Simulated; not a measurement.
**SnSe₂: Wannier-function calculation**

- system: SnSe₂ (P-3m1, 3 atoms in the cell)
- method: maximally localised Wannier functions of HSE06 bands, plane waves, PAW (unnamed code)

The structure was built on a prototype by a generator. The run did not end well. The geometry comes from this level: r2scan-rvv10. It belongs to a series of runs on one base structure; here: cation s and anion p, disentangled.

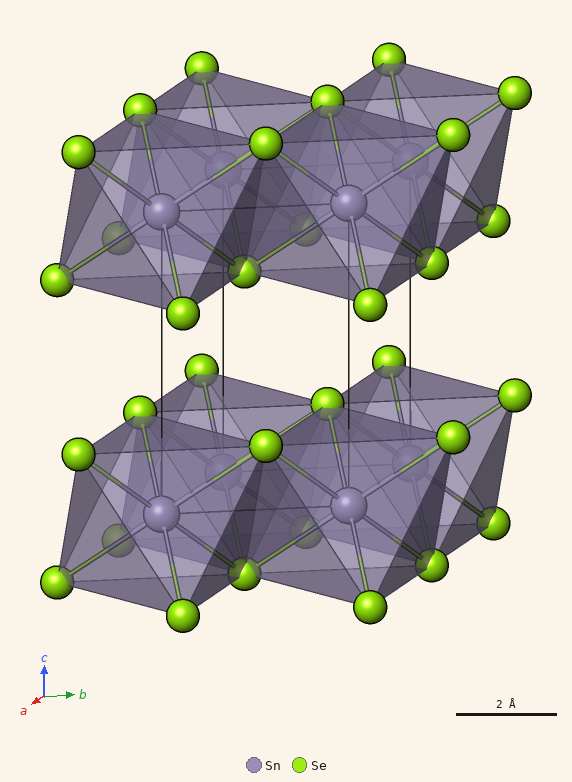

Fig. 1: The structure as given in the input (polyhedral view of the cell of the calculation, seen slightly off an axis; polyhedra are completed across the faces of the cell). An atom can appear more than once, as a periodic image.

### What the run reported

- outcome: stopped at the time limit
- space group (tolerance 0.01 Å): P-3m1 (164)
- electrons treated: 46
- free energy: −16970.4825 eV
- Fermi energy: 7.248 eV
- gap on the k-point mesh: 1.41 eV
- hardware: 4 threads of Arm Neoverse V1, 24 GiB of memory available, shared host
- wall time: 9.5 min (CPU time 35 min)
- peak memory: 2.4 GiB

### What went wrong

The run was cut off by its time limit, so the output is incomplete. Warnings of the run: an analysis step after the SCF failed.

### Input
```yaml
crystal:
  lattice:
    - [3.8251493292, 0.0, 0.0]
    - [-1.9125746646, 3.3126764923, 0.0]
    - [0.0, 0.0, 6.2270790415]
  atoms:
    - { symbol: Sn, position: [0.0, 0.0, 0.0] }
    - { symbol: Se, position: [0.3333333333, 0.6666666667, 0.2530782243] }
    - { symbol: Se, position: [0.6666666667, 0.3333333333, 0.7469217757] }
kpoints:
  mp_grid: { grid: [6, 6, 4] }
  band_path:
    path:
      - [0.0, 0.0, 0.0]
      - [0.5, 0.0, 0.0]
      - [0.3333333333, 0.3333333333, 0.0]
      - [0.0, 0.0, 0.5]
      - [0.5, 0.0, 0.5]
      - [0.3333333333, 0.3333333333, 0.5]
      - [-0.088542, 0.171875, 0.0]
      - [0.0, 0.458333, 0.34375]
    npoints: 1
hamiltonian:
  xc: hse06
scf:
  occupations: { method: fixed }
  n_extra_bands: 7
output:
  forces: false
  stress: false
  eigenvalues: true
  wannier:
    kmesh: [6, 6, 4]
    projections: [{ species: Sn, l: s, shell: 5 }, { species: Se, l: p, shell: 4 }]
    minimise: true
    write_hr: true
    conv_tol: 1.0e-08
    max_iter: 3000
    disentanglement: { window: [-2.75, 20.66], frozen_window: [0.25, 9.46] }
```

Launched with:
```bash
dft run input.yaml --threads 4 --pin off --max-ram 3686MiB --backend cpu --events-out ev --progress --plain --runs-dir out
```

### What the program printed
```
scf.n_extra_bands = 7 over 23 filled bands (N_el = 46.0): the run solves 30 bands
Engine: dft, aarch64-unknown-linux-gnu
Pseudopotentials: kind: paw
Pseudopotential: Sn, paw, valence charge 14, recommended cutoff 420 eV (normal), Sn.paw
Pseudopotential: Se, paw, valence charge 16, recommended cutoff 420 eV (normal), Se.paw
Functional definition: HSE06
  parameter a = 0.25
  parameter omega = 0.11/bohr
  exchange = pbe_x - a*pbe_x_sr(omega) + a*exact_x_sr(omega)
  correlation = pbe_c
davidson cushion auto → on  (no smearing: the cushion is to keep the highest requested band from converging to the state above it; pin scf.eigensolver.cushion to override)
Crystal: 3 atoms, lattice volume = 78.906 Å³
Basis set: ecut = 420 eV, 1545 PW (Γ)
Bands: 30, of which v1, the nominal top of the filled ones, is band 23 counted from 1 (22 counted from 0)
Symmetry: 12 space group operations
Space group: P-3m1 (ITA 164), of the structure as read, at distance tolerance 4.3e-5 Å
k-points: 24 of 144
Non-local potential: Sn, projectors of the file, l = 0: 2, l = 1: 2, l = 2: 2, l = 3: 2
Non-local potential: Se, projectors of the file, l = 0: 2, l = 1: 2, l = 2: 3, l = 3: 1
PAW form: soft (Blöchl's): semilocal exchange-correlation on the pseudo side does not see the compensation charge
PAW frozen core: Sn, regenerated for the run's functional, and the local potential with it (the file was generated under x = pbe(κ = 0.804, μ = 0.2195149727645171), c = pbe(β = 0.06672455060314922))
PAW frozen core: Se, regenerated for the run's functional, and the local potential with it (the file was generated under x = pbe(κ = 0.804, μ = 0.2195149727645171), c = pbe(β = 0.06672455060314922))
PAW one-centre angular grid: Sn, 590 points (default); XC on 64 Gauss nodes
PAW one-centre angular grid: Se, 590 points (default); XC on 64 Gauss nodes
Initial density: superposition of atomic densities (neutral atoms: chi_scale 0, normalization atom), corrected by the library's trained network
Initial wavefunctions: pseudopotential atomic-orbital guess
Functional: x = pbe(κ = 0.804, μ = 0.2195149727645171), c = pbe(β = 0.06672455060314922), warm-up for x = pbe(κ = 0.804, μ = 0.2195149727645171) + 0.25 (exact − pbe) at short range (hse, ω = 0.20786987370883472 Å⁻¹), c = pbe(β = 0.06672455060314922); HSE06 as pw.x's `hse` composes it (authors' and Libxc's form: `xc: wpbeh`)
SCF iter   1: F=—  HF=-16963.337927 eV  |F-HF|=—  |Δ(HF+E_count)|=         —  Δρ=1.55e-3  dr2=2.43e-3  ethr=1.77e-3  ⟨swp⟩=9.5  Hψ=3095  notcnv=0
preconditioner: auto → none  [insulator: Δε(μ)=0.796 eV  Ē_g=17.315 eV  n_scr=22 (ndim 8)  ℏωp=21.3 eV  f_vac=0.078]
SCF iter   2: F=—  HF=-16963.338649 eV  |F-HF|=—  |Δ(HF+E_count)|=   7.23e-4  Δρ=8.58e-4  dr2=1.22e-3  ethr=5.27e-6  ⟨swp⟩=5.2  Hψ=2583  notcnv=0  defer=1
SCF iter   3: F=—  HF=-16963.338480 eV  |F-HF|=—  |Δ(HF+E_count)|=   1.70e-4  Δρ=4.96e-4  dr2=1.28e-4  ethr=2.66e-6  ⟨swp⟩=4.0  Hψ=1873  notcnv=0
iter 4 solved again at ethr=2.11e-8 eV; its pass at ethr=2.78e-7 eV (dr2=9.70e-6 eV) is discarded
SCF iter   4: F=-16963.338561 eV  HF=-16963.338551 eV  |F-HF|=1.08e-5  |Δ(HF+E_count)|=   7.09e-5  Δρ=1.66e-4  dr2=9.75e-6  ethr=2.11e-8  ⟨swp⟩=3.3  Hψ=3490  notcnv=0  defer=1
SCF 1 stopped early in 4 iterations: F = -16963.338561 eV  dr2 = 9.75e-6
  greatest PAW one-centre occupation: 1.000 electrons in one spin orbital (limit 2), on the Se atom at site 2 (counted from 0), in its partial waves of l = 2
Initial density: handed on by an earlier stage of this run
Initial wavefunctions: those handed on with the density
Functional: x = pbe(κ = 0.804, μ = 0.2195149727645171) + 0.25 (exact − pbe) at short range (hse, ω = 0.20786987370883472 Å⁻¹), c = pbe(β = 0.06672455060314922); HSE06 as pw.x's `hse` composes it (authors' and Libxc's form: `xc: wpbeh`)
Exchange kernel: α = 0.2500, screened, ω = 0.2079 Å⁻¹, Wigner–Seitz truncation, v(0) = 1046.6154 eV·Å³, q-mesh 6×6×4, nearest image of the exchange supercell L = 22.95 Å, pair-density grid 18×18×27, without the augmentation charges, whose exchange is taken in its separable form by FFT convolution over the k-point mesh (sized by the pseudopotential files, 24×24×45 at the most), smooth part of the exact exchange by density-matrix convolution
Frozen-core exchange: fock
SCF iter   1: F=—  HF=-16970.484491 eV  |F-HF|=—  |Δ(HF+E_count)|=         —  Δρ=5.85e-3  dr2=2.47e-2  ethr=2.12e-7  ⟨swp⟩=8.0  Hψ=4142  notcnv=0
preconditioner: auto → none  [insulator: Δε(μ)=1.393 eV  Ē_g=12.529 eV  n_scr=22 (ndim 8)  ℏωp=16.7 eV  f_vac=0.079]
SCF iter   2: F=—  HF=-16970.472631 eV  |F-HF|=—  |Δ(HF+E_count)|=   1.19e-2  Δρ=3.07e-3  dr2=1.01e-2  ethr=2.12e-7  ⟨swp⟩=5.2  Hψ=3165  notcnv=0
SCF iter   3: F=—  HF=-16970.471036 eV  |F-HF|=—  |Δ(HF+E_count)|=   1.59e-3  Δρ=1.37e-3  dr2=3.27e-3  ethr=2.12e-7  ⟨swp⟩=5.0  Hψ=3197  notcnv=0
SCF iter   4: F=—  HF=-16970.482284 eV  |F-HF|=—  |Δ(HF+E_count)|=   1.12e-2  Δρ=1.19e-3  dr2=6.91e-4  ethr=2.12e-7  ⟨swp⟩=4.1  Hψ=3029  notcnv=0
SCF iter   5: F=—  HF=-16970.482108 eV  |F-HF|=—  |Δ(HF+E_count)|=   1.76e-4  Δρ=3.05e-4  dr2=6.10e-5  ethr=2.12e-7  ⟨swp⟩=4.0  Hψ=2382  notcnv=0
SCF iter   6: F=—  HF=-16970.482307 eV  |F-HF|=—  |Δ(HF+E_count)|=   1.98e-4  Δρ=1.27e-4  dr2=2.28e-5  ethr=8.36e-8  ⟨swp⟩=4.0  Hψ=2010  notcnv=0
SCF iter   7: F=-16970.482301 eV  HF=-16970.482301 eV  |F-HF|=6.01e-8  |Δ(HF+E_count)|=   5.64e-6  Δρ=1.58e-5  dr2=1.19e-6  ethr=4.72e-8  ⟨swp⟩=3.2  Hψ=1803  notcnv=0
SCF 2 stopped early in 7 iterations: F = -16970.482301 eV  dr2 = 1.19e-6
hybrid outer 1: dexx = +1.338e-2 eV, tail = 1.53e-4 eV
Exchange kernel: α = 0.2500, screened, ω = 0.2079 Å⁻¹, Wigner–Seitz truncation, v(0) = 1046.6154 eV·Å³, q-mesh 6×6×4, nearest image of the exchange supercell L = 22.95 Å, pair-density grid 18×18×27, without the augmentation charges, whose exchange is taken in its separable form by FFT convolution over the k-point mesh (sized by the pseudopotential files, 24×24×45 at the most), smooth part of the exact exchange by density-matrix convolution
Frozen-core exchange: fock
SCF iter   1: F=—  HF=-16970.482475 eV  |F-HF|=—  |Δ(HF+E_count)|=         —  Δρ=4.78e-5  dr2=1.11e-6  ethr=1.67e-6  ⟨swp⟩=2.1  Hψ=1586  notcnv=0
preconditioner: auto → none  [insulator: Δε(μ)=1.410 eV  Ē_g=12.527 eV  n_scr=22 (ndim 8)  ℏωp=16.7 eV  f_vac=0.082]
SCF iter   2: F=—  HF=-16970.482476 eV  |F-HF|=—  |Δ(HF+E_count)|=   1.66e-6  Δρ=2.44e-5  dr2=3.07e-7  ethr=2.21e-9  ⟨swp⟩=5.0  Hψ=3032  notcnv=0
iter 3 solved again at ethr=2.93e-11 eV; its pass at ethr=4.66e-10 eV (dr2=1.35e-8 eV) is discarded
SCF iter   3: F=-16970.482476 eV  HF=-16970.482476 eV  |F-HF|=1.30e-8  |Δ(HF+E_count)|=   5.19e-8  Δρ=5.27e-6  dr2=9.00e-8  ethr=2.93e-11  ⟨swp⟩=2.0  Hψ=3799  notcnv=0
SCF 3 converged in 3 iterations: F = -16970.482476 eV  dr2 = 9.00e-8
```

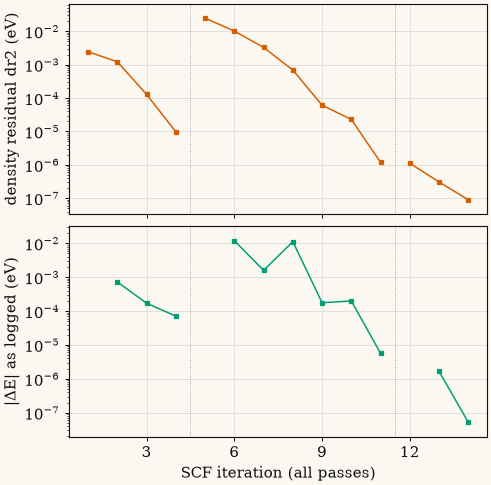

Fig. 2: Convergence of the self-consistent field: density residual dr2 and size of the energy change against the SCF iteration. The run starts with a semilocal functional; after that each stretch between dotted lines is one SCF of the hybrid functional between two exact rebuilds of the exchange operator by the outer loop. Early passes are stopped at a loose threshold. The passes take 4, 7 and 3 iterations.

```
hybrid outer 2: dexx = +6.654e-7 eV, tail = 2.27e-7 eV, Δε = 3.64e-3 eV (about 3.38e-4 eV left of the loop's levels)
NSCF: frozen V_eff on 8 k-points
NSCF: frozen V_eff on 27 k-points
the Wannier pass solved 27 of the 144 points of its mesh, and has the states at the others by symmetry: states obtained by the crystal's operations at points that were solved too leave a residual of 2.48e-13 eV (read by the count's bands and the next), within 1.11e-5 eV
NSCF: frozen V_eff on 27 k-points
the Wannier pass solved 27 of the 144 points of its mesh, and has the states at the others by symmetry: states obtained by the crystal's operations at points that were solved too leave a residual of 2.22e-13 eV (read by the count's bands and the next), within 1.11e-5 eV
NSCF: frozen V_eff on 27 k-points
WARN: the run was ended behind the SCF: a stop ahead of an NSCF pass. The result of record stands; what else was asked for is given out only as far as it was finished by then, or is formed of that. The run will not end as completed
hybrid SCF converged: 2 outer / 10 inner (+4 warm-up), last move |dexx| = 6.65e-7 eV, tail = 2.27e-7 eV
Stability not checked: this state was not tested for a lower state beside it, because the functional holds exact exchange (a hybrid, or Hartree-Fock), whose exchange loop this test does not read (fock_operator; see scf.lower_state_search)
Free energy (F): -16970.482477 eV
Frozen-core exchange: fock
Harris-Foulkes:  -16970.482477 eV  (|F-HF|=1.30e-8)
Internal energy: -16970.482477 eV  (E = F + TS)
E sigma→0 (E₀):  -16970.482477 eV
Fermi energy:    7.247608 eV
--- Per-component energies (eV) ---
  E_band       = -996.649889
  E_kinetic    = 422.213483
  E_local      = -6103.367809  (includes V_loc(G=0)·N_el)
  E_nonlocal   = -1224.263619
  E_hartree    = 3125.231138
  E_xc         = -466.498045
  E_vxc        = -232.735239  (∫ρ·V_xc dr)
  E_exx        = -172.975889  (= α·E_x^exact, valence–valence)
  E_paw        = -7918.511874  (= ΣΔE_a)
  E_vpaw       = 236.992340  (= ΣTr[D̂ρ^β])
  E_aug_tail   = -0.001234  (compensation charges beyond the density's cutoff)
  E_ewald      = -4630.425540
  E_core_change = -1.883087  (= ΣΔE_core)
  E_smearing   = -0.000000  (= −TS)
  E_closure    = -0.000000  (closes the sum)
  Σ components = -16970.482477   (vs F -16970.482477, Δ=0.00e0)
--- Band table (eV; the first three rows and the last of 24) ---
  k-point 0: bands = ["-43.2345", "-43.2345", "-43.2344", "-43.2344", "-43.2073", "-43.2073", "-43.2069", "-43.2069", "-43.1951", "-43.1949", "-16.0238", "-16.0238", "-15.9650", "-15.9560", "-15.9560", "-7.7988", "-5.9928", "0.6700", "6.6613", "6.6613", "6.9825", "6.9825", "7.1221", "9.0438", "11.1617", "12.8601", "12.8601", "16.2805", "17.2726", "17.2726"]
  k-point 1: bands = ["-43.2344", "-43.2344", "-43.2344", "-43.2344", "-43.2072", "-43.2072", "-43.2069", "-43.2069", "-43.1951", "-43.1949", "-16.0238", "-16.0238", "-15.9649", "-15.9560", "-15.9560", "-7.7087", "-6.1760", "1.1235", "5.9569", "6.5974", "6.5974", "7.0763", "7.0763", "9.9155", "11.1533", "12.7112", "12.7112", "16.4441", "16.9405", "16.9405"]
  k-point 2: bands = ["-43.2344", "-43.2344", "-43.2344", "-43.2344", "-43.2071", "-43.2071", "-43.2070", "-43.2070", "-43.1950", "-43.1949", "-16.0238", "-16.0238", "-15.9649", "-15.9560", "-15.9560", "-7.5971", "-6.3750", "1.7089", "4.9716", "6.5522", "6.5522", "7.1522", "7.1522", "10.5294", "11.0835", "12.5710", "12.5710", "16.2109", "16.6961", "16.6961"]
  k-point 23: bands = ["-43.2342", "-43.2341", "-43.2341", "-43.2341", "-43.2072", "-43.2072", "-43.2072", "-43.2070", "-43.1948", "-43.1948", "-16.0456", "-16.0456", "-15.9520", "-15.9520", "-15.9340", "-5.5620", "-5.5620", "-0.4821", "2.8431", "2.8431", "3.3514", "6.8333", "6.8333", "10.4290", "12.6977", "12.6977", "14.3296", "16.5907", "17.4500", "17.4614"]
Error: SIGTERM received: cancelled by the caller ahead of an NSCF pass, in an analysis behind the self-consistent cycle: that cycle's result was reported, and what else the deck asks for behind it is given out only as far as it was finished by then, or is formed of that: a resume of the run directory makes the rest
```

### File bands.tsv
```
# k_distance	band_0	band_1	band_2	band_3	band_4	band_5	band_6	band_7	band_8	band_9	band_10	band_11	band_12	band_13	band_14	band_15	band_16	band_17	band_18	band_19	band_20	band_21	band_22	band_23	band_24	band_25	band_26	band_27	band_28	band_29
# fermi_ev = 7.247608
# lock_threshold_ev = 1e-6
# [0, 0, 0] at k_distance = 0.000000
# [0.5, 0, 0] at k_distance = 0.948355
# [0.3333333333, 0.3333333333, 0] at k_distance = 1.495888
# [0, 0, 0.5] at k_distance = 2.701580
# [0.5, 0, 0.5] at k_distance = 3.649935
# [0.3333333333, 0.3333333333, 0.5] at k_distance = 4.197468
# [-0.088542, 0.171875, 0] at k_distance = 5.308158
# [0, 0.458333, 0.34375] at k_distance = 6.039566
# levels_relative_to = fermi_ev
# free_energy_ev = -16970.482477
# largest_residual_norms_ev = 1.150e-4 9.879e-5 1.597e-4 1.633e-4 1.173e-4 1.184e-4 1.274e-4 1.698e-4 1.261e-4 1.205e-4 1.432e-4 1.436e-4 8.908e-5 1.146e-4 1.022e-4 1.676e-4 2.242e-4 4.185e-4 4.821e-4 5.252e-4 5.263e-4 6.035e-4 6.000e-4 8.978e-4 9.160e-4 9.434e-4 9.535e-4 9.441e-4 1.283e-3 1.049e-3
0.000000	-50.482060	-50.482060	-50.482010	-50.482010	-50.454866	-50.454866	-50.454495	-50.454495	-50.442713	-50.442460	-23.271396	-23.271396	-23.212612	-23.203638	-23.203638	-15.046402	-13.240458	-6.577630	-0.586293	-0.586293	-0.265143	-0.265143	-0.125501	1.796197	3.914097	5.612516	5.612516	9.032940	10.025025	10.025025
0.948355	-50.481956	-50.481900	-50.481635	-50.481615	-50.454879	-50.454853	-50.454653	-50.454564	-50.442464	-50.442397	-23.329890	-23.253569	-23.223897	-23.180004	-23.178505	-13.297770	-12.743838	-7.577138	-4.692031	-3.140893	-2.665241	-1.274724	-0.245026	1.808902	4.633009	6.220103	6.323618	8.018827	11.051817	11.757940
1.495888	-50.481756	-50.481756	-50.481746	-50.481703	-50.454930	-50.454774	-50.454774	-50.454486	-50.442417	-50.442417	-23.293093	-23.293093	-23.199619	-23.199619	-23.181676	-12.823886	-12.823886	-7.810252	-3.832882	-3.832882	-3.496692	-1.646487	-1.646487	1.974645	7.436621	7.436621	8.257294	8.565297	9.538096	9.538096
2.701580	-50.482050	-50.482050	-50.482015	-50.482015	-50.454717	-50.454717	-50.454648	-50.454648	-50.442637	-50.442538	-23.271414	-23.271414	-23.212486	-23.203646	-23.203646	-14.844659	-13.622596	-5.538748	-2.276055	-0.695406	-0.695406	-0.095447	-0.095447	3.281779	3.835928	5.323422	5.323422	8.963324	9.448501	9.448501
3.649935	-50.481937	-50.481907	-50.481680	-50.481564	-50.454857	-50.454793	-50.454704	-50.454580	-50.442432	-50.442412	-23.330057	-23.253583	-23.223919	-23.179991	-23.178397	-13.187442	-12.835076	-7.728532	-5.186200	-2.471111	-2.137480	-0.866791	-0.667842	1.410172	5.040149	5.637803	6.656052	7.235245	10.731118	11.810388
4.197468	-50.481762	-50.481754	-50.481754	-50.481682	-50.454820	-50.454772	-50.454772	-50.454597	-50.442404	-50.442404	-23.293206	-23.293206	-23.199623	-23.199623	-23.181565	-12.809606	-12.809606	-7.729687	-4.404483	-4.404483	-3.896196	-0.414356	-0.414356	3.181384	5.450126	5.450126	7.082028	9.343097	10.202411	10.213797
5.308158	-50.482029	-50.482005	-50.481972	-50.481933	-50.454869	-50.454850	-50.454536	-50.454506	-50.442669	-50.442445	-23.281846	-23.266162	-23.207664	-23.207336	-23.200440	-14.810710	-13.091237	-6.512717	-2.276063	-1.899434	-0.641409	-0.416119	0.017891	2.999638	4.978265	5.097479	6.085179	8.490555	9.088399	10.384800
6.039566	-50.481949	-50.481902	-50.481682	-50.481577	-50.454867	-50.454811	-50.454680	-50.454569	-50.442448	-50.442405	-23.328973	-23.253667	-23.223613	-23.180614	-23.179005	-13.280041	-12.798325	-7.671832	-4.984637	-2.494107	-2.368905	-0.927830	-0.570087	1.314103	5.086019	6.208892	6.756609	7.032901	10.204181	12.368274
```
